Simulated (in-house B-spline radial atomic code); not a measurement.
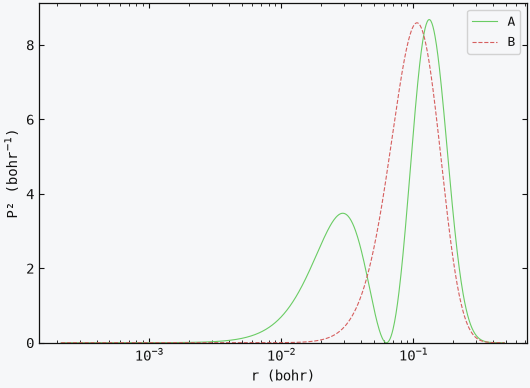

System: the neptunium ion Np⁷²⁺, configuration [Ar] 3d3 (high spin). Computed with an in-house B-spline radial code: scalar-relativistic (spin-free one-electron X2C) BLYP, spin-polarised, spherical fractional occupations, Fermi nucleus, basis-set limit. Radial functions and radii carry no picture-change correction.

The plot shows the radial probability densities P² of 3d up and 3p up.

Which curve belongs to which orbital?

A is 3p up; B is 3d up. 3d up: outer maximum at 0.106 bohr, ⟨r⟩ = 0.126 bohr, 0 nodes, eigenvalue −8873 eV; 3p up: outer maximum at 0.132 bohr, ⟨r⟩ = 0.140 bohr, 1 node, eigenvalue −9701 eV.

Cost: the run behind this took 0.29 s of wall time on one thread (processor not recorded).
